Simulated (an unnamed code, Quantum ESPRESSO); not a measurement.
# Evanescent states of CaSe, rock salt type, lattice constant set to 5.96 Å, part 2 of 4

Wanted: the complex band structure of CaSe, rock salt type, lattice constant set to 5.96 Å, as for a tunnel barrier.

Quantum ESPRESSO 7.5; plane-wave DFT, PBE, SG15 norm-conserving pseudopotentials; cross-check by the unnamed code with PAW datasets.

So far. Step 2 (Ground state): The run needed 10 iterations to bring the estimated error under 1e-09 Ry.

The structure was built from a prototype and need not be the compound's stable phase.

## Step 3: Complex band structure

Level of this step: complex band structure by pwcond; plane-wave DFT, PBE, SG15 norm-conserving pseudopotentials (Quantum ESPRESSO).

ikind = 0 solves one period of the crystal for all kz, real and complex, at each energy and k across. ewind and epsproj trim the two-dimensional plane-wave basis; nz1 sets the subslabs.

The input, cbs.in:

```
&inputcond
  outdir = './out'
  prefixl = 'scf'
  band_file = 'cbs'
  ikind = 0
  ewind = 4.0
  epsproj = 1e-05
  nz1 = 7
  energy0 = 6.9
  denergy = -0.23
/
4
  0.00000000 0.00000000 1.00000000
  0.50000000 0.00000000 1.00000000
  0.50000000 0.50000000 1.00000000
  0.25000000 0.00000000 1.00000000
40
```

On the command line:

```
OMP_NUM_THREADS=1 mpirun -n 2 pwcond.x -in cbs.in > cbs.out
```

What it wrote:

```text
[banner, memory and clock lines left out]
Program PWCOND v.7.5 starts

          URL

     ./out/scf.save/

     IMPORTANT: XC functional enforced from input :
     Exchange-correlation= PBE
                           (   1   4   3   4   0   0   0)
     Any further DFT definition will be discarded
     Please, verify this is what you really want

     Reading collected, re-writing distributed wavefunctions

===== INPUT FILE containing the left lead =====

     GEOMETRY:

     lattice parameter (alat)  =       7.9640  a.u.
     the volume                =     714.3407 (a.u.)^3
     the cross section         =      63.4250 (a.u.)^2
     l of the unit cell        =       1.4142 (alat)
     number of atoms/cell      =            4
     number of atomic types    =            2

     crystal axes: (cart. coord. in units of alat)
               a(1) = (  1.0000  0.0000  0.0000 )
               a(2) = (  0.0000  1.0000  0.0000 )
               a(3) = (  0.0000  0.0000  1.4142 )

   Cartesian axes

     site n.     atom                  positions (alat units)
          1        Ca     tau(  1)=(  0.0000  0.0000  1.4142  )
          2        Se     tau(  2)=(  0.5000  0.5000  1.4142  )
          3        Ca     tau(  3)=(  0.5000  0.5000  0.7071  )
          4        Se     tau(  4)=(  0.0000  0.0000  0.7071  )

     nr1s                      =           40
     nr2s                      =           40
     nr3s                      =           60
     nr1sx                     =           40
     nr2sx                     =           40
     nr3sx                     =           60
     nr1                       =           40
     nr2                       =           40
     nr3                       =           60
     nr1x                      =           40
     nr2x                      =           40
     nr3x                      =           60

 _______________________________
  Radii of nonlocal spheres:

     type       ibeta     ang. mom.          radius (alat units)
       Ca         1         0                    0.2612
       Ca         2         0                    0.2649
       Ca         3         1                    0.3127
       Ca         4         1                    0.3039
       Ca         5         2                    0.2888
       Ca         6         2                    0.2988
       Se         1         0                    0.3139
       Se         2         0                    0.3227
       Se         3         1                    0.3390
       Se         4         1                    0.3378
       Se         5         2                    0.4093
       Se         6         2                    0.4219
----- General information -----

----- Complex band structure calculation -----

     nrx                       =           40
     nry                       =           40
     nz1                       =            7

     energy0               =         6.9E+00
     denergy               =        -2.3E-01
     nenergy               =         40
     ecut2d                =         6.0E+01
     ewind                 =         4.0E+00
     epsproj               =         1.0E-05

     number of k_|| points=    4
                       cryst. coord.
        k(    1) = (   0.0000000   0.0000000), wk =   0.2500000
        k(    2) = (   0.5000000   0.0000000), wk =   0.2500000
        k(    3) = (   0.5000000   0.5000000), wk =   0.2500000
        k(    4) = (   0.2500000   0.0000000), wk =   0.2500000
----- Information about left lead -----

     nocros                   =           36
     noins                    =           36
     norb                     =          108
     norbf                    =          108
     nrz                      =           60

      iorb      type   ibeta   ang. mom.   m       position (alat)
        1        1       1        0        1   taunew(   1)=(  0.0000  0.0000  0.0000)
        2        1       2        0        1   taunew(   2)=(  0.0000  0.0000  0.0000)
        3        1       3        1        1   taunew(   3)=(  0.0000  0.0000  0.0000)
        4        1       3        1        2   taunew(   4)=(  0.0000  0.0000  0.0000)
        5        1       3        1        3   taunew(   5)=(  0.0000  0.0000  0.0000)
        6        1       4        1        1   taunew(   6)=(  0.0000  0.0000  0.0000)
        7        1       4        1        2   taunew(   7)=(  0.0000  0.0000  0.0000)
        8        1       4        1        3   taunew(   8)=(  0.0000  0.0000  0.0000)
        9        1       5        2        1   taunew(   9)=(  0.0000  0.0000  0.0000)
       10        1       5        2        2   taunew(  10)=(  0.0000  0.0000  0.0000)
       11        1       5        2        3   taunew(  11)=(  0.0000  0.0000  0.0000)
       12        1       5        2        4   taunew(  12)=(  0.0000  0.0000  0.0000)
       13        1       5        2        5   taunew(  13)=(  0.0000  0.0000  0.0000)
       14        1       6        2        1   taunew(  14)=(  0.0000  0.0000  0.0000)
       15        1       6        2        2   taunew(  15)=(  0.0000  0.0000  0.0000)
       16        1       6        2        3   taunew(  16)=(  0.0000  0.0000  0.0000)
       17        1       6        2        4   taunew(  17)=(  0.0000  0.0000  0.0000)
       18        1       6        2        5   taunew(  18)=(  0.0000  0.0000  0.0000)
       19        2       1        0        1   taunew(  19)=(  0.5000  0.5000  0.0000)
       20        2       2        0        1   taunew(  20)=(  0.5000  0.5000  0.0000)
       21        2       3        1        1   taunew(  21)=(  0.5000  0.5000  0.0000)
       22        2       3        1        2   taunew(  22)=(  0.5000  0.5000  0.0000)
       23        2       3        1        3   taunew(  23)=(  0.5000  0.5000  0.0000)
       24        2       4        1        1   taunew(  24)=(  0.5000  0.5000  0.0000)
       25        2       4        1        2   taunew(  25)=(  0.5000  0.5000  0.0000)
       26        2       4        1        3   taunew(  26)=(  0.5000  0.5000  0.0000)
       27        2       5        2        1   taunew(  27)=(  0.5000  0.5000  0.0000)
       28        2       5        2        2   taunew(  28)=(  0.5000  0.5000  0.0000)
       29        2       5        2        3   taunew(  29)=(  0.5000  0.5000  0.0000)
       30        2       5        2        4   taunew(  30)=(  0.5000  0.5000  0.0000)
       31        2       5        2        5   taunew(  31)=(  0.5000  0.5000  0.0000)
       32        2       6        2        1   taunew(  32)=(  0.5000  0.5000  0.0000)
       33        2       6        2        2   taunew(  33)=(  0.5000  0.5000  0.0000)
[...]
36        2       6        2        5   taunew(  36)=(  0.5000  0.5000  0.0000)
       37        1       1        0        1   taunew(  37)=(  0.5000  0.5000  0.7071)
       38        1       2        0        1   taunew(  38)=(  0.5000  0.5000  0.7071)
       39        1       3        1        1   taunew(  39)=(  0.5000  0.5000  0.7071)
       40        1       3        1        2   taunew(  40)=(  0.5000  0.5000  0.7071)
       41        1       3        1        3   taunew(  41)=(  0.5000  0.5000  0.7071)
       42        1       4        1        1   taunew(  42)=(  0.5000  0.5000  0.7071)
       43        1       4        1        2   taunew(  43)=(  0.5000  0.5000  0.7071)
       44        1       4        1        3   taunew(  44)=(  0.5000  0.5000  0.7071)
       45        1       5        2        1   taunew(  45)=(  0.5000  0.5000  0.7071)
       46        1       5        2        2   taunew(  46)=(  0.5000  0.5000  0.7071)
       47        1       5        2        3   taunew(  47)=(  0.5000  0.5000  0.7071)
       48        1       5        2        4   taunew(  48)=(  0.5000  0.5000  0.7071)
       49        1       5        2        5   taunew(  49)=(  0.5000  0.5000  0.7071)
       50        1       6        2        1   taunew(  50)=(  0.5000  0.5000  0.7071)
       51        1       6        2        2   taunew(  51)=(  0.5000  0.5000  0.7071)
       52        1       6        2        3   taunew(  52)=(  0.5000  0.5000  0.7071)
       53        1       6        2        4   taunew(  53)=(  0.5000  0.5000  0.7071)
       54        1       6        2        5   taunew(  54)=(  0.5000  0.5000  0.7071)
       55        2       1        0        1   taunew(  55)=(  0.0000  0.0000  0.7071)
       56        2       2        0        1   taunew(  56)=(  0.0000  0.0000  0.7071)
       57        2       3        1        1   taunew(  57)=(  0.0000  0.0000  0.7071)
       58        2       3        1        2   taunew(  58)=(  0.0000  0.0000  0.7071)
       59        2       3        1        3   taunew(  59)=(  0.0000  0.0000  0.7071)
       60        2       4        1        1   taunew(  60)=(  0.0000  0.0000  0.7071)
       61        2       4        1        2   taunew(  61)=(  0.0000  0.0000  0.7071)
       62        2       4        1        3   taunew(  62)=(  0.0000  0.0000  0.7071)
       63        2       5        2        1   taunew(  63)=(  0.0000  0.0000  0.7071)
       64        2       5        2        2   taunew(  64)=(  0.0000  0.0000  0.7071)
       65        2       5        2        3   taunew(  65)=(  0.0000  0.0000  0.7071)
       66        2       5        2        4   taunew(  66)=(  0.0000  0.0000  0.7071)
       67        2       5        2        5   taunew(  67)=(  0.0000  0.0000  0.7071)
       68        2       6        2        1   taunew(  68)=(  0.0000  0.0000  0.7071)
       69        2       6        2        2   taunew(  69)=(  0.0000  0.0000  0.7071)
       70        2       6        2        3   taunew(  70)=(  0.0000  0.0000  0.7071)
       71        2       6        2        4   taunew(  71)=(  0.0000  0.0000  0.7071)
       72        2       6        2        5   taunew(  72)=(  0.0000  0.0000  0.7071)
       73        1       1        0        1   taunew(  73)=(  0.0000  0.0000  1.4142)
       74        1       2        0        1   taunew(  74)=(  0.0000  0.0000  1.4142)
       75        1       3        1        1   taunew(  75)=(  0.0000  0.0000  1.4142)
       76        1       3        1        2   taunew(  76)=(  0.0000  0.0000  1.4142)
       77        1       3        1        3   taunew(  77)=(  0.0000  0.0000  1.4142)
       78        1       4        1        1   taunew(  78)=(  0.0000  0.0000  1.4142)
       79        1       4        1        2   taunew(  79)=(  0.0000  0.0000  1.4142)
       80        1       4        1        3   taunew(  80)=(  0.0000  0.0000  1.4142)
       81        1       5        2        1   taunew(  81)=(  0.0000  0.0000  1.4142)
       82        1       5        2        2   taunew(  82)=(  0.0000  0.0000  1.4142)
       83        1       5        2        3   taunew(  83)=(  0.0000  0.0000  1.4142)
       84        1       5        2        4   taunew(  84)=(  0.0000  0.0000  1.4142)
       85        1       5        2        5   taunew(  85)=(  0.0000  0.0000  1.4142)
       86        1       6        2        1   taunew(  86)=(  0.0000  0.0000  1.4142)
       87        1       6        2        2   taunew(  87)=(  0.0000  0.0000  1.4142)
       88        1       6        2        3   taunew(  88)=(  0.0000  0.0000  1.4142)
       89        1       6        2        4   taunew(  89)=(  0.0000  0.0000  1.4142)
       90        1       6        2        5   taunew(  90)=(  0.0000  0.0000  1.4142)
       91        2       1        0        1   taunew(  91)=(  0.5000  0.5000  1.4142)
       92        2       2        0        1   taunew(  92)=(  0.5000  0.5000  1.4142)
       93        2       3        1        1   taunew(  93)=(  0.5000  0.5000  1.4142)
       94        2       3        1        2   taunew(  94)=(  0.5000  0.5000  1.4142)
       95        2       3        1        3   taunew(  95)=(  0.5000  0.5000  1.4142)
       96        2       4        1        1   taunew(  96)=(  0.5000  0.5000  1.4142)
       97        2       4        1        2   taunew(  97)=(  0.5000  0.5000  1.4142)
       98        2       4        1        3   taunew(  98)=(  0.5000  0.5000  1.4142)
       99        2       5        2        1   taunew(  99)=(  0.5000  0.5000  1.4142)
      100        2       5        2        2   taunew( 100)=(  0.5000  0.5000  1.4142)
      101        2       5        2        3   taunew( 101)=(  0.5000  0.5000  1.4142)
      102        2       5        2        4   taunew( 102)=(  0.5000  0.5000  1.4142)
      103        2       5        2        5   taunew( 103)=(  0.5000  0.5000  1.4142)
      104        2       6        2        1   taunew( 104)=(  0.5000  0.5000  1.4142)
      105        2       6        2        2   taunew( 105)=(  0.5000  0.5000  1.4142)
      106        2       6        2        3   taunew( 106)=(  0.5000  0.5000  1.4142)
      107        2       6        2        4   taunew( 107)=(  0.5000  0.5000  1.4142)
      108        2       6        2        5   taunew( 108)=(  0.5000  0.5000  1.4142)
 ngper, shell number =          293          41
 ngper, n2d =          293         101
---  E-Ef =    6.9000000  k =    0.0000000   0.0000000
---  ie =          1  ik =          1
 Nchannels of the left tip =            2
 Right moving states:
   k1(2pi/a)   k2(2pi/a)   E-Ef (eV)
   0.3175169  -0.0000000   6.9000000
   0.4058290  -0.0000000   6.9000000
 Left moving states:
   k1(2pi/a)   k2(2pi/a)   E-Ef (eV)
  -0.3175169  -0.0000000   6.9000000
  -0.4058290  -0.0000000   6.9000000

---  E-Ef =    6.6700000  k =    0.0000000   0.0000000
---  ie =          2  ik =          1
 Nchannels of the left tip =            2
 Right moving states:
   k1(2pi/a)   k2(2pi/a)   E-Ef (eV)
   0.2847652  -0.0000000   6.6700000
   0.3831039  -0.0000000   6.6700000
 Left moving states:
   k1(2pi/a)   k2(2pi/a)   E-Ef (eV)
  -0.2847652  -0.0000000   6.6700000
  -0.3831039  -0.0000000   6.6700000
[... further energies and points left out ...]
---  E-Ef =   -1.8400000  k =    0.2500000   0.0000000
---  ie =         39  ik =          4
 Nchannels of the left tip =            2
 Right moving states:
   k1(2pi/a)   k2(2pi/a)   E-Ef (eV)
   0.1069017   0.0000000  -1.8400000
  -0.2099721  -0.0000000  -1.8400000
 Left moving states:
   k1(2pi/a)   k2(2pi/a)   E-Ef (eV)
  -0.1069017   0.0000000  -1.8400000
   0.2099721  -0.0000000  -1.8400000

---  E-Ef =   -2.0700000  k =    0.2500000   0.0000000
---  ie =         40  ik =          4
 Nchannels of the left tip =            1
 Right moving states:
   k1(2pi/a)   k2(2pi/a)   E-Ef (eV)
  -0.2876057  -0.0000000  -2.0700000
 Left moving states:
   k1(2pi/a)   k2(2pi/a)   E-Ef (eV)
   0.2876057  -0.0000000  -2.0700000

Note: The following floating-point exceptions are signalling: IEEE_UNDERFLOW_FLAG
Note: The following floating-point exceptions are signalling: IEEE_UNDERFLOW_FLAG
```

Hardware: 2 MPI ranks of Arm Neoverse N1, shared host.

Read from the output:

* peak of the smallest κ at the zone centre: 0.184 Å⁻¹
* energy of the peak at the zone centre: 1.61 eV
* peak of the smallest κ at (1/2, 0): 0.548 Å⁻¹
* peak of the smallest κ at (1/2, 1/2): 0.265 Å⁻¹
* peak of the smallest κ at (1/4, 0): 0.362 Å⁻¹

K across = (0, 0) in the cell's reciprocal vectors; values within 0.0025 1/Å of each other count once, columns are sorted by size at each energy, a dash where no further value was kept. Im kz of the slowest decaying states against energy, zero at the highest filled level of the SCF mesh:

```tsv
energy (eV)	decay 1 (Å⁻¹)	decay 2 (Å⁻¹)	decay 3 (Å⁻¹)
-2.07	0.371	0.879	1.14
-1.38	0.45	0.724	1.05
-0.69	0.477	0.882	0.949
0.00	0.005	0.484	0.831
0.69	0.154	0.33	0.478
1.38	0.183	0.373	0.462
2.07	0.177	0.358	0.436
2.76	0.134	0.299	0.4
3.45	0.166	0.351	0.361
4.14	0.088	0.261	0.264
4.83	0.138	0.376	0.635
5.52	0.175	0.424	0.473
6.21	0.307	0.442	0.63
6.90	0.379	0.394	0.439
```

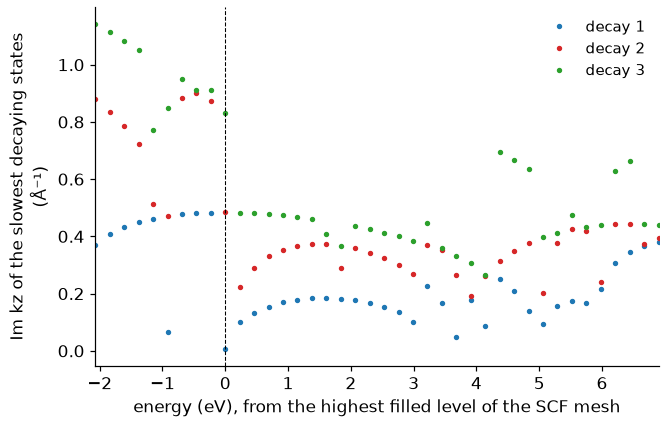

Im kz of the slowest decaying states, plotted against energy.

K across = (0, 0) in the cell's reciprocal vectors. Re kz of states that move upwards against energy, zero at the highest filled level of the SCF mesh:

```tsv
energy (eV)	channel 1 (Å⁻¹)	channel 2 (Å⁻¹)	channel 3 (Å⁻¹)	channel 4 (Å⁻¹)	channel 5 (Å⁻¹)
-2.07	0.524	-	-	-	-
-0.92	-0.254	-	-	-	-
0.00	-	-	-	-	-
0.92	-	-	-	-	-
2.07	0.0240	-	-	-	-
2.99	-0.426	-	-	-	-
3.91	0.161	0.161	0.321	-	-
5.06	0.223	0.474	0.474	-	-
5.98	0.123	0.331	-	-	-
```

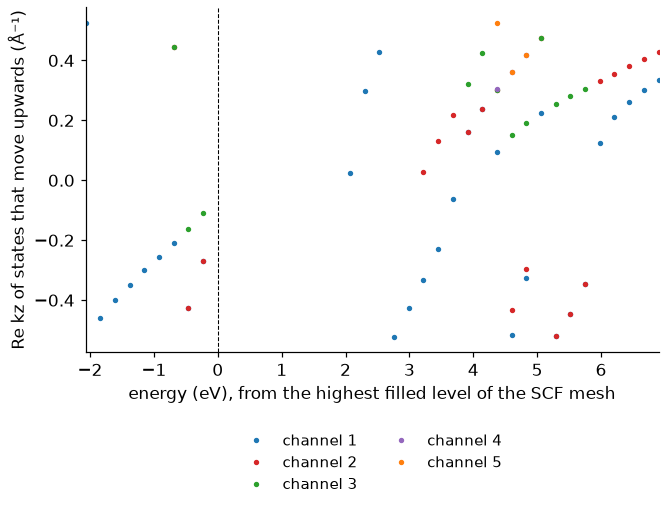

Re kz of states that move upwards, plotted against energy.

K across = (1/2, 0) in the cell's reciprocal vectors; values within 0.0025 1/Å of each other count once, columns are sorted by size at each energy, a dash where no further value was kept. The Im kz of the slowest decaying states by energy, zero at the highest filled level of the SCF mesh:

```tsv
energy (eV)	decay 1 (Å⁻¹)	decay 2 (Å⁻¹)	decay 3 (Å⁻¹)
-2.07	0.195	0.773	0.827
-0.92	0.43	0.458	1.45
0.00	0.542	0.646	1.35
0.92	0.544	0.664	1.25
2.07	0.499	0.619	1.10
2.99	0.422	0.541	0.968
3.91	0.272	0.411	0.809
5.06	0.165	0.459	0.467
5.98	0.049	0.223	0.521
```

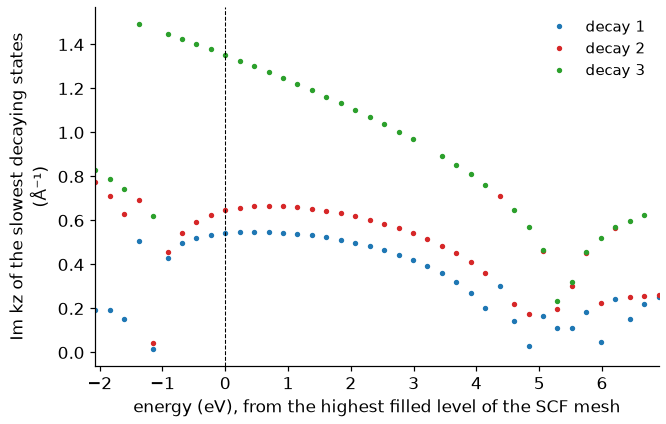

Im kz of the slowest decaying states against energy.

K across = (1/2, 1/2) in the cell's reciprocal vectors; values within 0.0025 1/Å of each other count once, columns are sorted by size at each energy, a dash where no further value was kept. Table of Im kz of the slowest decaying states by energy, zero at the highest filled level of the SCF mesh:

```tsv
energy (eV)	decay 1 (Å⁻¹)	decay 2 (Å⁻¹)	decay 3 (Å⁻¹)
-2.07	0.268	1.21	1.62
-1.38	1.21	1.55	1.85
-0.69	0.159	0.162	1.20
0.00	0.256	0.275	1.17
0.69	0.26	0.314	1.15
1.38	0.209	0.326	1.11
2.07	0.319	1.07	1.13
2.76	0.298	1.02	1.52
3.45	0.261	0.877	0.96
4.14	0.202	0.685	0.889
4.83	0.082	0.313	0.801
5.52	0.161	0.685	0.994
6.21	0.305	0.378	0.458
6.90	0.406	0.58	1.03
```

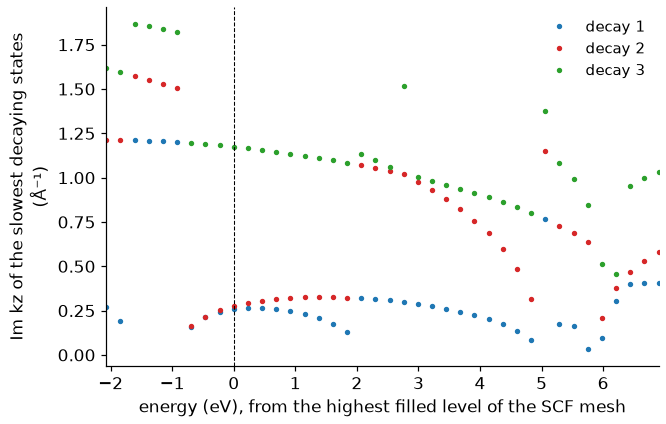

Im kz of the slowest decaying states against energy.

K across = (1/4, 0) in the cell's reciprocal vectors; values within 0.0025 1/Å of each other count once, columns are sorted by size at each energy, a dash where no further value was kept. The Im kz of the slowest decaying states by energy, zero at the highest filled level of the SCF mesh:

```tsv
energy (eV)	decay 1 (Å⁻¹)	decay 2 (Å⁻¹)	decay 3 (Å⁻¹)
-2.07	0.047	0.828	0.876
-0.92	0.213	0.729	0.793
0.00	0.302	0.396	0.587
0.92	0.361	0.484	0.537
2.07	0.336	0.456	0.468
2.99	0.252	0.323	0.366
3.91	0.018	0.131	0.155
5.06	0.277	0.381	0.44
5.98	0.033	0.21	0.229
```

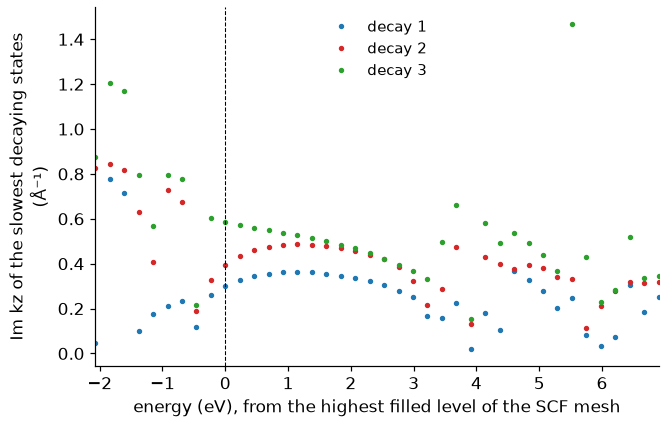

Im kz of the slowest decaying states against energy.

(Part 2 of 4 ends here.)

[Logs are printed without paths, hosts, clocks, repeated set-up lines and the standing remarks that a program may print on its own settings, such as how far it seeks lower states.]

[Hosts, paths, dates, database ids (printed as entryN), source tags and the programs' standing remarks are cut or masked in the printed files.]

[Maps of the electrostatic potential energy from the unnamed code leave out the sawtooth potential of an applied field or a dipole correction, so their vacuum need not be flat; planar profiles and work functions include it.]
